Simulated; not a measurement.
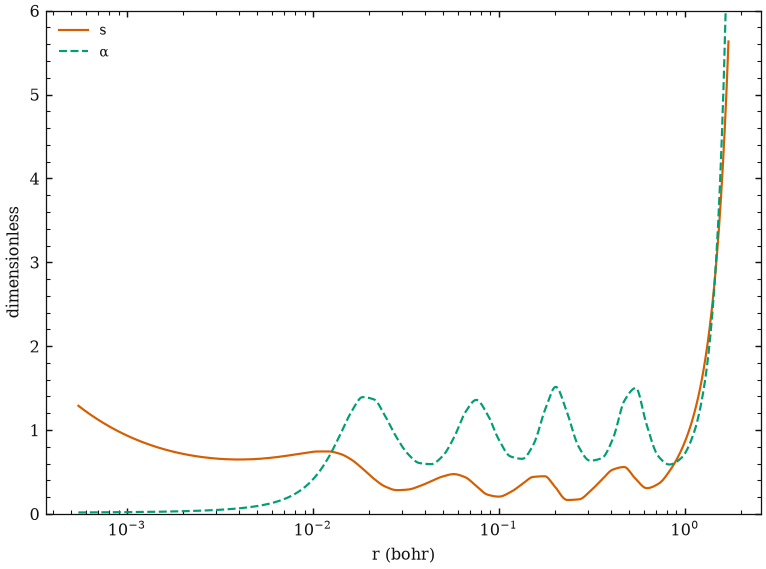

The uranium ion U¹⁴⁺; electrons: [Xe] 4f14 5d10. Theory: scalar-relativistic Kohn-Sham, PBE, spin-polarised, spherical densities, finite nucleus (computed with the in-house radial solver).

The plot shows the reduced density gradient s and the kinetic indicator α = (τ − τW)/τunif, the ingredients of GGAs and meta-GGAs.

Describe it and give its main numbers.

s starts near 1.29 at the inner end, has maxima between the shells at r = 0.012 bohr (0.74), 0.057 bohr (0.47), 0.18 bohr (0.45) and 0.47 bohr (0.56), and grows in the tail, to 5.6 at 1.7 bohr. α peaks at r = 0.018 bohr (1.4), 0.076 bohr (1.4), 0.20 bohr (1.5) and 0.55 bohr (1.5), where shells overlap, and is small where one s orbital dominates. In the tail α rises again, to 7.5 at the end, as it does where the highest occupied level has l > 0.

Cost: the run behind this took 30 s (wall time) on one thread (processor not recorded).
